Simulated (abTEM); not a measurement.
# Electron beams through BaSn₂ along [210]

BaSn₂ (space group P3̄m1, No. 164); a = 4.780 Å and c = 5.523 Å. A parallel beam of 200 keV electrons enters along [210]; the intensities behind ever thicker crystals come from a multislice simulation (abTEM) with the atoms at rest. Each diffracted beam stands for itself alone; its equivalents by symmetry are as strong.

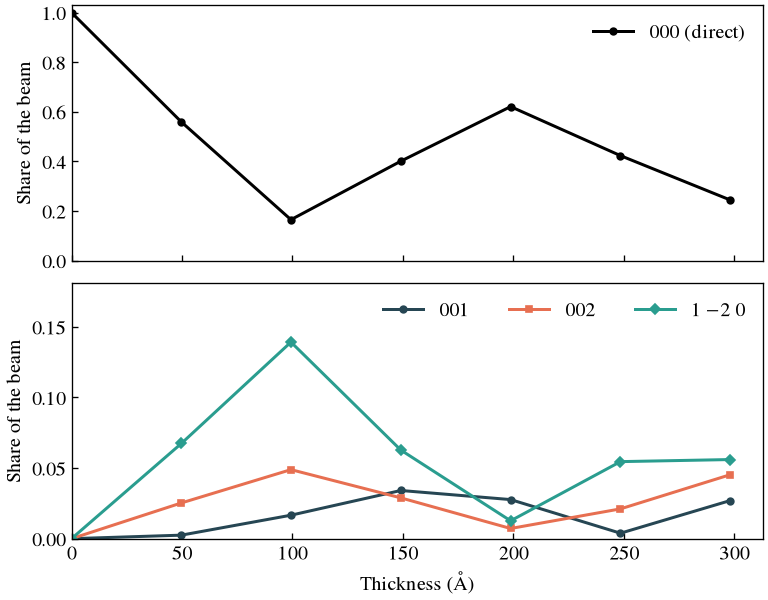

The direct beam falls to 17 % near 99 Å and is back at 62 % near 199 Å. This swing comes from repeated scattering: what leaves the direct beam returns to it further down. The strongest diffracted beam, 1 −2 0, reaches 13.9 % at 99 Å.

Run time: 17 s on 1 thread of Arm Neoverse V1, shared host (abTEM, diffraction pattern, BaSn2).
